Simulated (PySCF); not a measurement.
**Run report: C$_{6}$H$_{14}$O$_{2}$, NMR shielding calculation**

- system: C$_{6}$H$_{14}$O$_{2}$
- method: GIAO OLYP/pcSseg-1 NMR shielding, non-relativistic, IEF-PCM acetone (PySCF 2.14.0)

The geometry comes from this level: GFN1-xTB. Figures and captions count atoms from 1; the log counts them from 0 in places.

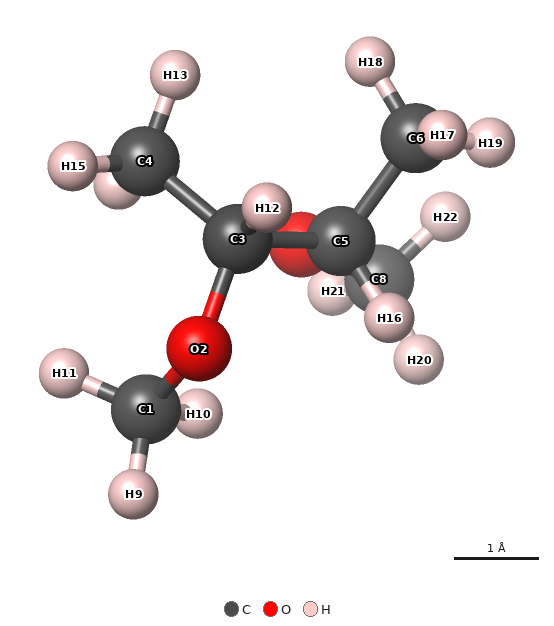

Fig. 1: The structure as given in the input (ball-and-stick view, seen at a tilt; atoms are numbered from 1 in the order of the input). Bond lengths as drawn: C–C 1.53 to 1.55 Å, C–H 1.09 to 1.10 Å and C–O 1.41 to 1.42 Å.

Key numbers

| quantity | value |
| --- | --- |
| outcome | converged |
| total energy | −387.274325 hartree |
| HOMO | −5.18 eV |
| LUMO | 0.77 eV |
| dipole moment | 1.90 D |
| isotropic shielding, C | 95.3 to 171.8 ppm |
| isotropic shielding, O | 275.8 to 281.4 ppm |
| isotropic shielding, H | 27.8 to 31.0 ppm |
| hardware | 1 CPU thread, shared host |
| wall time | 29 s |
| peak memory | 1.1 GiB |

Input
```
{"job": {"xc": "OLYP", "basis": "pcSseg-1", "solvent": "acetone", "kind": "nmr", "pop": false}, "charge": 0, "multiplicity": 1}
C      2.201274     1.046791     0.494930
O      1.805432    -0.217462     0.992982
C      0.791488    -0.922012     0.303619
C      1.128917    -1.162890    -1.170973
C     -0.589686    -0.241874     0.487285
C     -1.721847    -1.271368     0.379142
O     -0.724787     0.770923    -0.500205
C     -1.716359     1.746984    -0.265165
H      2.884196     1.467918     1.236695
H      1.350329     1.725508     0.369918
H      2.730952     0.959596    -0.462615
H      0.749352    -1.894278     0.818654
H      0.411188    -1.861090    -1.600335
H      1.091306    -0.235179    -1.739185
H      2.127809    -1.590160    -1.251037
H     -0.612111     0.215537     1.492321
H     -1.579850    -2.061200     1.115994
H     -1.736114    -1.711764    -0.617401
H     -2.684785    -0.795963     0.562018
H     -1.609868     2.191300     0.734398
H     -1.577851     2.525487    -1.018661
H     -2.729398     1.334581    -0.363230
```

The first line tells a small driver script what to run in PySCF; the rest is the geometry in Å.

Run as:
```bash
OMP_NUM_THREADS=1 python <driver script> task.json out
```

The program's output
```
coarse grid: 17368 points
cycle   1  E = -387.0310635796  dE =  5.351e-01  |g| = 8.922e-01  |ddm| = 3.906e+00
cycle   2  E = -386.6895140115  dE =  3.415e-01  |g| = 1.575e+00  |ddm| = 2.810e+00
cycle   3  E = -387.1917617021  dE = -5.022e-01  |g| = 2.016e-01  |ddm| = 2.110e+00
cycle   4  E = -387.1992400657  dE = -7.478e-03  |g| = 6.857e-02  |ddm| = 1.880e-01
cycle   5  E = -387.2002664596  dE = -1.026e-03  |g| = 1.180e-02  |ddm| = 5.755e-02
cycle   6  E = -387.2002876428  dE = -2.118e-05  |g| = 5.960e-03  |ddm| = 1.245e-02
cycle   7  E = -387.2002938015  dE = -6.159e-06  |g| = 1.186e-03  |ddm| = 5.194e-03
final grid: 164872 points
cycle   8  E = -387.2741443946  dE = -6.053e-05  |g| = 3.131e-02  |ddm| = 5.822e-02
cycle   9  E = -387.2736588064  dE =  4.856e-04  |g| = 6.066e-02  |ddm| = 6.368e-02
cycle  10  E = -387.2743220318  dE = -6.632e-04  |g| = 3.287e-03  |ddm| = 4.418e-02
cycle  11  E = -387.2743246771  dE = -2.645e-06  |g| = 3.545e-04  |ddm| = 3.689e-03
cycle  12  E = -387.2743247016  dE = -2.445e-08  |g| = 1.412e-04  |ddm| = 4.206e-04
cycle  13  E = -387.2743247042  dE = -2.597e-09  |g| = 8.063e-05  |ddm| = 1.755e-04
cycle  14  E = -387.2743247053  dE = -1.143e-09  |g| = 9.205e-06  |ddm| = 6.643e-05
cycle  15  E = -387.2743247053  dE = -1.205e-11  |g| = 4.046e-06  |ddm| = 1.033e-05
```

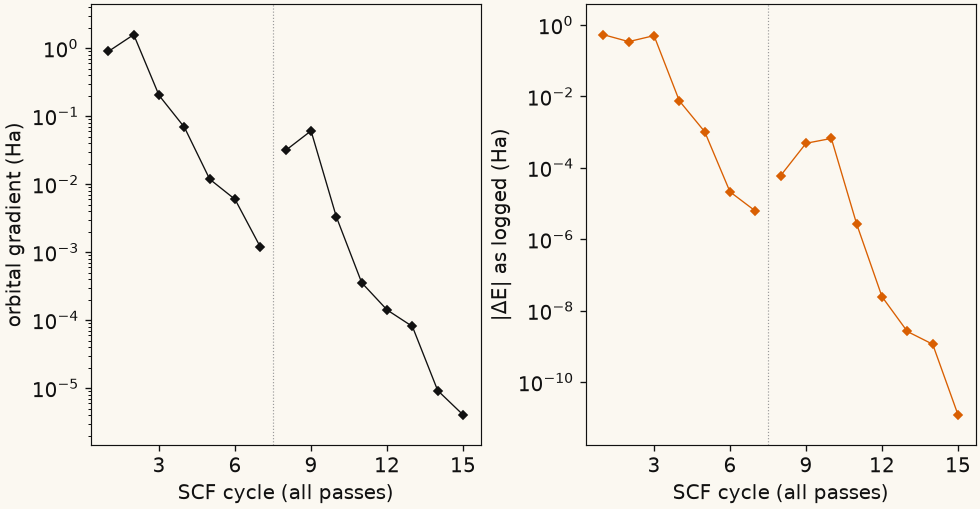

Fig. 2: Convergence of the self-consistent field: orbital gradient and size of the energy change against the SCF cycle. The dotted line marks the change from a coarse to the final integration grid. The first 7 cycles use a coarse grid, the final grid takes over at cycle 8, and the field converges after 15 cycles in all.

```
converged SCF energy = -387.2743247053

GIAO shielding tensors (ppm)
atom      isotropic    diamagn.    paramagn.     s11        s22        s33       span
  0 C      129.668     245.540    -115.873    100.649    108.813    179.541     78.891
  1 O      275.784     395.757    -119.973    208.102    277.288    341.963    133.861
  2 C      100.499     246.339    -145.840     77.434     88.975    135.087     57.653
  3 C      171.755     249.329     -77.574    156.608    176.517    182.141     25.533
  4 C       95.264     247.085    -151.821     74.725     82.573    128.494     53.768
  5 C      166.599     248.374     -81.776    147.751    167.168    184.877     37.126
  6 O      281.357     401.098    -119.741    240.877    282.406    320.789     79.911
  7 C      125.191     242.909    -117.718     89.417    104.297    181.857     92.440
  8 H       28.191      28.961      -0.770     24.457     25.824     34.291      9.834
  9 H       27.807      32.392      -4.585     22.411     28.791     32.218      9.807
 10 H       27.938      30.287      -2.348     24.272     25.832     33.711      9.439
 11 H       27.770      32.590      -4.820     24.090     28.118     31.102      7.012
 12 H       30.601      31.342      -0.741     25.791     30.091     35.921     10.130
 13 H       29.641      32.959      -3.318     26.108     29.651     33.165      7.056
 14 H       30.861      29.989       0.872     26.986     28.260     37.336     10.351
 15 H       27.812      34.010      -6.198     25.427     28.329     29.679      4.252
 16 H       30.826      30.616       0.209     26.843     28.556     37.078     10.235
 17 H       30.961      31.694      -0.732     26.988     30.409     35.487      8.498
 18 H       29.884      30.551      -0.668     24.990     29.132     35.529     10.539
 19 H       28.313      29.759      -1.446     24.282     26.092     34.565     10.283
 20 H       27.783      29.248      -1.465     23.824     25.282     34.244     10.420
 21 H       27.763      29.415      -1.652     23.422     25.722     34.144     10.722
```

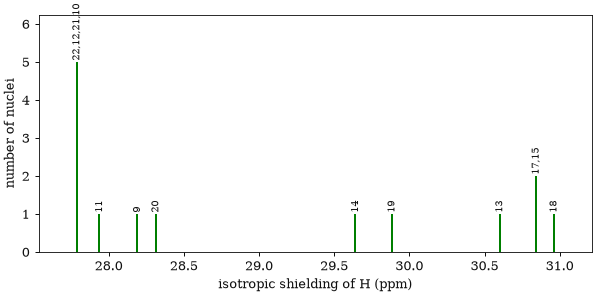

Fig. 3: Isotropic shieldings of the hydrogen nuclei in this fixed geometry, labelled by atom number; shielding grows to the right, so chemical shift grows to the left. The least shielded is H22 (27.8 ppm), the most shielded H18 (31.0 ppm).
